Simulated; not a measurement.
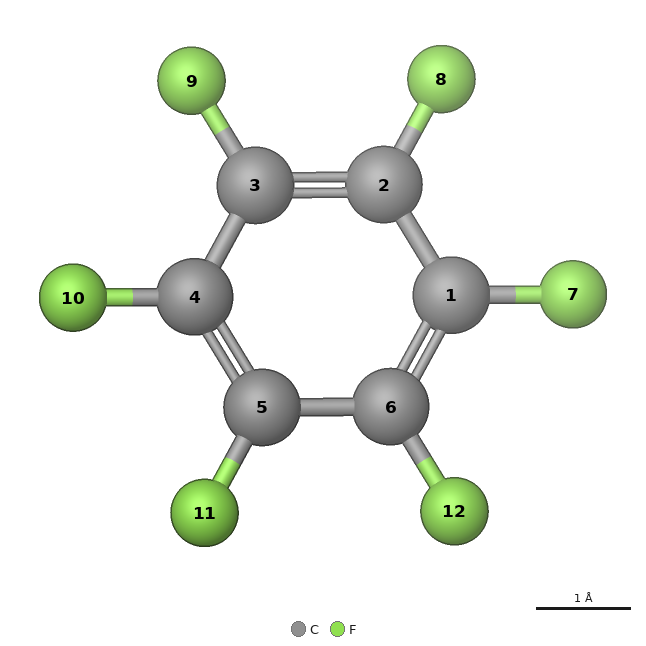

Figure made from data computed with an electronic-structure code.

Orthographic view. Atoms fade into the background with distance from the viewer. Geometry: a fixed input geometry, not necessarily a minimum.

Give the geometry as a Z-matrix, atoms in numerical order, with these reference atoms: 2 to 1; 3 to 2, 1; 4 to 3, 2, 1; 5 to 4, 3, 2; 6 to 1, 2, 3; 7 to 1, 6, 5; 8 to 2, 3, 4; 9 to 3, 2, 8; 10 to 4, 5, 6; 11 to 5, 4, 10; 12 to 6, 1, 7.

```
C  
C    1   1.394
C    2   1.394   1   120.0
C    3   1.394   2   120.0   1     0.0
C    4   1.394   3   120.0   2     0.0
C    1   1.394   2   120.0   3     0.0
F    1   1.319   6   120.0   5   180.0
F    2   1.319   3   120.0   4   180.0
F    3   1.319   2   120.0   8     0.0
F    4   1.319   5   120.0   6   180.0
F    5   1.319   4   120.0  10     0.0
F    6   1.319   1   120.0   7     0.0
```
